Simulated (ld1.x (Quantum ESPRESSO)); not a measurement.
**A PAW potential for terbium, from input to tests**

Aim: build the potential from the settings below, then test how well it stands in for the atom: other configurations, scattering, ghost states and the plane-wave cutoff that it needs.

Method: ld1.x (Quantum ESPRESSO) 7.5, PBE, scalar-relativistic.

15 further runs of the same task are left out: 9 that didn't finish, 6 set aside as unsound or not needed.

## 1. The design

The settings as typed:

```json
{
  "element": "terbium (Tb, Z = 65)",
  "type": "PAW",
  "frozen core": "[Kr] 4d10",
  "valence charge": "19",
  "reference configuration": "4f9 5s2 5p6 5d0 6s2 6p0",
  "partial waves": "5s (bound): rcut 1.70, rcutus 2.00 bohr; 6s (bound): rcut 1.70, rcutus 2.00 bohr; 5p (bound): rcut 2.95, rcutus 3.50 bohr; 6p (bound, empty): rcut 2.95, rcutus 3.50 bohr; 5d (bound, empty): rcut 2.30, rcutus 2.55 bohr; 5d channel at 1.1 Ry: rcut 2.30, rcutus 2.55 bohr; 4f (bound): rcut 0.90, rcutus 1.25 bohr; 4f channel at 0.55 Ry: rcut 0.90, rcutus 1.25 bohr",
  "local potential": "all-electron potential smoothed inside 3.45 bohr (lloc = -1)",
  "core correction": "Bessel-smoothed model core inside 1.20 bohr",
  "augmentation charge": "BESSEL, radius 0.90 bohr"
}
```

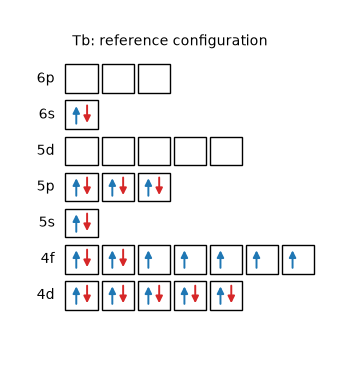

The outer shells as boxes. The arrows follow Hund's rule for the drawing; the calculation itself is spin-unpolarised.

The nodes and maxima of the atom's own shells, from an earlier all-electron run, set the scale for the radii.

All-electron outer shells of the reference configuration (PBE, scalar-relativistic, ld1.x):

```json
{"shell": "4p", "level (eV)": "-280.37", "outermost node (bohr)": "0.28", "outermost maximum (bohr)": "0.53"}
{"shell": "4d", "level (eV)": "-146.92", "outermost node (bohr)": "0.26", "outermost maximum (bohr)": "0.55"}
{"shell": "5s", "level (eV)": "-47.48", "outermost node (bohr)": "0.64", "outermost maximum (bohr)": "1.18"}
{"shell": "5p", "level (eV)": "-24.83", "outermost node (bohr)": "0.69", "outermost maximum (bohr)": "1.35"}
{"shell": "6s", "level (eV)": "-3.70", "outermost node (bohr)": "1.60", "outermost maximum (bohr)": "3.54"}
{"shell": "4f", "level (eV)": "-3.03", "outermost node (bohr)": "–", "outermost maximum (bohr)": "0.56"}
{"shell": "5d", "level (eV)": "-1.30", "outermost node (bohr)": "0.78", "outermost maximum (bohr)": "2.12"}
{"shell": "6p", "level (eV)": "-1.17", "outermost node (bohr)": "1.96", "outermost maximum (bohr)": "4.83"}
```

## 2. The generation run

File Tb.in:

```
 &input
   title='Tb', zed=65., rel=1, dft='PBE', iswitch=3,
   config='[Xe] 4f9 5d0 6s2 6p0',
   nld=4, rlderiv=3.80, eminld=-5.0, emaxld=5.0, deld=0.02
 /
 &inputp
   pseudotype=3, lpaw=.true., tm=.true., lloc=-1, rcloc=3.45,
   nlcc=.true., new_core_ps=.true., rcore=1.20,
   which_augfun='BESSEL', rmatch_augfun=0.90,
   file_pseudopw='Tb.UPF', file_wfcaegen='ae.wfc', file_wfcncgen='nc.wfc', file_beta='beta', file_chi='chi', file_wfcusgen='us.wfc'
 /
8
5S  1  0   2.00   0.00  1.70  2.00  0.0
6S  2  0   2.00   0.00  1.70  2.00  0.0
5P  2  1   6.00   0.00  2.95  3.50  0.0
6P  3  1   0.00   0.00  2.95  3.50  0.0
5D  3  2   0.00   0.00  2.30  2.55  0.0
5D  3  2   0.00   1.10  2.30  2.55  0.0
4F  4  3   9.00   0.00  0.90  1.25  0.0
4F  4  3   0.00   0.55  0.90  1.25  0.0
 &test
   configts(1)='4f9 5s2 5p6 5d0 6s2 6p0'
 /
```

Started as:

```console
ld1.x < Tb.in > Tb.out
```

What the program wrote to Tb.out (without the banner and most projector matrices):

```text
     Program LD1 v.7.5
     --------------------------- All-electron run ----------------------------

     Tb
     scalar relativistic calculation

     atomic number is 65.00
     dft =PBE   lsd =0 sic =0 latt =0  beta=0.20 tr2=1.0E-14
     Exchange-correlation= PBE
                           (   1   4   3   4   0   0   0)
     mesh =1263 r(mesh) =  99.54529 a.u. xmin = -7.00 dx = 0.01250
     1 Ry =  13.60569312 eV, c = 137.03599908

     n l     nl                  e(Ry)          e(Ha)          e(eV)
     1 0     1S 1( 2.00)     -3811.8057     -1905.9029    -51862.2592
     2 0     2S 1( 2.00)      -631.8709      -315.9354     -8597.0414
     2 1     2P 1( 6.00)      -561.4285      -280.7143     -7638.6239
     3 0     3S 1( 2.00)      -140.1452       -70.0726     -1906.7726
     3 1     3P 1( 6.00)      -118.4253       -59.2126     -1611.2582
     4 0     4S 1( 2.00)       -27.7556       -13.8778      -377.6348
     4 1     4P 1( 6.00)       -20.6065       -10.3033      -280.3658
     3 2     3D 1(10.00)       -90.1443       -45.0722     -1226.4764
     5 0     5S 1( 2.00)        -3.4900        -1.7450       -47.4834
     5 1     5P 1( 6.00)        -1.8249        -0.9125       -24.8292
     4 2     4D 1(10.00)       -10.7983        -5.3992      -146.9188
     4 3     4F 1( 9.00)        -0.2226        -0.1113        -3.0293
     5 2     5D 1( 0.00)        -0.0956        -0.0478        -1.3001
     6 0     6S 1( 2.00)        -0.2723        -0.1361        -3.7045
     6 1     6P 1( 0.00)        -0.0861        -0.0431        -1.1719

     final scf error:  9.3E-15 reached in  29 iterations

     Etot =  -23417.890058 Ry,  -11708.945029 Ha, -318616.625721 eV

     Ekin =   25206.987023 Ry,   12603.493512 Ha,  342958.529995 eV
     Encl =  -57232.422066 Ry,  -28616.211033 Ha, -778686.771319 eV
     Eh   =    9119.289929 Ry,    4559.644965 Ha,  124074.260275 eV
     Exc  =    -511.744945 Ry,    -255.872472 Ha,   -6962.644673 eV

     normalization and overlap integrals

     s(1S/1S) =  1.000000  <r> =   0.0215  <r2> =    0.0006  r(max) =   0.0136
     s(2S/2S) =  1.000000  <r> =   0.0915  <r2> =    0.0099  r(max) =   0.0772
     s(2P/2P) =  1.000000  <r> =   0.0809  <r2> =    0.0080  r(max) =   0.0632
     s(3S/3S) =  1.000000  <r> =   0.2393  <r2> =    0.0655  r(max) =   0.2205
     s(3P/3P) =  1.000000  <r> =   0.2381  <r2> =    0.0657  r(max) =   0.2150
     s(4S/4S) =  1.000000  <r> =   0.5414  <r2> =    0.3309  r(max) =   0.5031
     s(4P/4P) =  1.000000  <r> =   0.5736  <r2> =    0.3743  r(max) =   0.5289
     s(3D/3D) =  1.000000  <r> =   0.2165  <r2> =    0.0551  r(max) =   0.1761
     s(5S/5S) =  1.000000  <r> =   1.3267  <r2> =    1.9829  r(max) =   1.1772
     s(5P/5P) =  1.000000  <r> =   1.5733  <r2> =    2.8232  r(max) =   1.3507
     s(4D/4D) =  1.000000  <r> =   0.6238  <r2> =    0.4517  r(max) =   0.5491
     s(4F/4F) =  1.000000  <r> =   0.9101  <r2> =    1.1651  r(max) =   0.5561
     s(5D/5D) =  1.000000  <r> =   3.4626  <r2> =   15.4701  r(max) =   2.1183
     s(6S/6S) =  1.000000  <r> =   4.1636  <r2> =   19.7612  r(max) =   3.5364
     s(6P/6P) =  1.000000  <r> =   5.9742  <r2> =   41.2636  r(max) =   4.8337

     ------------------------ End of All-electron run ------------------------

     --------------------- Generating PAW atomic setup --------------------

      Generating local potential from pseudized AE potential:
      Matching radius rcloc =   3.4500

      Local pseudo, rcloc= 3.492 Estimated cut-off energy=     1.93 Ry

      Computing core charge for nlcc:

       r > 1.21 : true rho core
      Core charge pseudized with two Bessel functions
      Integrated core pseudo-charge :   9.10
      Wfc-us  5S rcutus= 2.015  Estimated cut-off energy=    13.36 Ry
      Wfc-us  6S rcutus= 2.015  Estimated cut-off energy=    26.43 Ry
      Wfc-us  5P rcutus= 3.492  Estimated cut-off energy=     7.37 Ry
      Wfc-us  6P rcutus= 3.492  Estimated cut-off energy=     5.68 Ry
      Wfc-us  5D rcutus= 2.523  Estimated cut-off energy=    17.60 Ry
      Wfc-us  5D rcutus= 2.523  Estimated cut-off energy=    23.71 Ry
      Wfc-us  4F rcutus= 1.253  Estimated cut-off energy=   100.70 Ry
      Wfc-us  4F rcutus= 1.253  Estimated cut-off energy=   110.37 Ry

     Required augmentation: BESSEL   radius:    0.900000
     Suggested rho cutoff for augmentation: 188.60 Ry

     Estimated PAW energy = -728.466390 Ryd

     The PAW screened D coefficients
    -2.81805    -0.57769     0.00000     0.00000     0.00000     0.00000
     0.00000     0.00000
    -0.57769    -0.31032     0.00000     0.00000     0.00000     0.00000
     0.00000     0.00000
     0.00000     0.00000    -1.82597    -0.12931     0.00000     0.00000
     0.00000     0.00000
     0.00000     0.00000    -0.12931     0.03925     0.00000     0.00000
     0.00000     0.00000
     0.00000     0.00000     0.00000     0.00000    -0.50215    -0.47015
     0.00000     0.00000
     0.00000     0.00000     0.00000     0.00000    -0.47015    -0.47107
     0.00000     0.00000
     0.00000     0.00000     0.00000     0.00000     0.00000     0.00000
    -6.91634    -3.34841
     0.00000     0.00000     0.00000     0.00000     0.00000     0.00000
    -3.34841    -1.89268

     The PAW descreened D coefficients (US)
    -7.44501    -2.54100     0.00000     0.00000     0.00000     0.00000
     0.00000     0.00000
    -2.54100    -1.06975     0.00000     0.00000     0.00000     0.00000
     0.00000     0.00000
     0.00000     0.00000    14.29379     3.04001     0.00000     0.00000
     0.00000     0.00000
     0.00000     0.00000     3.04001     0.15557     0.00000     0.00000
     0.00000     0.00000
     0.00000     0.00000     0.00000     0.00000    -0.10524     0.02375
     0.00000     0.00000
     0.00000     0.00000     0.00000     0.00000     0.02375     0.11504
     0.00000     0.00000
     0.00000     0.00000     0.00000     0.00000     0.00000     0.00000
     0.58057     0.97425
     0.00000     0.00000     0.00000     0.00000     0.00000     0.00000
     0.97425     0.65126

     ------------------- End of pseudopotential generation -------------------

     [... the all-electron block is printed once more ...]


     Computing logarithmic derivative in   3.78817

       Warning: n=3, l=1 expected 1 nodes, found 0
       Setting wfc to zero for this iteration
       (This warning will only be printed once per wavefunction)

       Zero norm: self consistency problem; state:  6 (l=  1, j=0.0)
     Computing logarithmic derivative in   3.78817
     Computing the partial wave expansion
     R is outside the sphere for l=    0 j= 0.00
     R is outside the sphere for l=    0 j= 0.00
     R is outside the sphere for l=    1 j= 0.00
     R is outside the sphere for l=    1 j= 0.00
     R is outside the sphere for l=    2 j= 0.00
     R is outside the sphere for l=    2 j= 0.00
     R is outside the sphere for l=    3 j= 0.00
     R is outside the sphere for l=    3 j= 0.00

     ---------------------- Testing the pseudopotential ----------------------

     Tb
     scalar relativistic calculation

     atomic number is 65.00   valence charge is 19.00
     dft = SLA  PW   PBX  PBC   lsd =0 sic =0 latt =0  beta=0.20 tr2=1.0E-14
     mesh =1263 r(mesh) =  99.54529 xmin = -7.00 dx = 0.01250

     n l     nl             e AE (Ry)        e PS (Ry)    De AE-PS (Ry)
     4 3     4F   1( 9.00)       -0.22265       -0.22277        0.00012
     1 0     5S   1( 2.00)       -3.48997       -3.49008        0.00011
     2 1     5P   1( 6.00)       -1.82491       -1.82498        0.00007
     3 2     5D   1( 0.00)       -0.09556       -0.09561        0.00005
     2 0     6S   1( 2.00)       -0.27228       -0.27231        0.00004
     3 1     6P   1( 0.00)       -0.08613       -0.08613        0.00000

     eps = 5.4E-15  iter = 11

     Etot =  -23417.890058 Ry,  -11708.945029 Ha, -318616.625721 eV
     Etotps =  -728.466367 Ry,    -364.233183 Ha,   -9911.289839 eV

     Ekin =     492.767756 Ry,     246.383878 Ha,    6704.446864 eV
     Encl =    -953.921146 Ry,    -476.960573 Ha,  -12978.758380 eV
     Ehrt =     244.431768 Ry,     122.215884 Ha,    3325.663623 eV
     Ecxc =    -511.744744 Ry,    -255.872372 Ha,   -6962.641945 eV
     (Ecc =     -19.777968 Ry,      -9.888984 Ha,    -269.092962 eV)

     ---------------------- End of pseudopotential test ----------------------
```

Run time: 2 s. Hardware: 1 thread, shared host. (Generation and the later configuration tests together.)

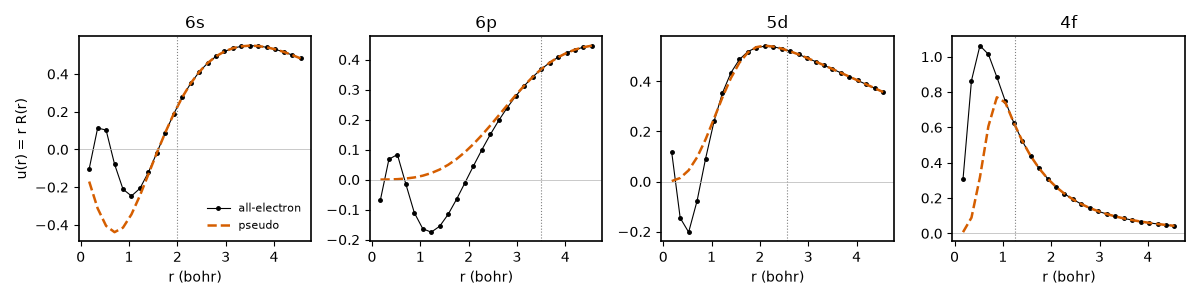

All-electron and pseudo partial waves (6s, 6p, 5d, 4f), with the matching radii dotted. The curves join 26 sampled radii, too few to resolve the innermost nodes.

(Continued in part 2 of 2.)
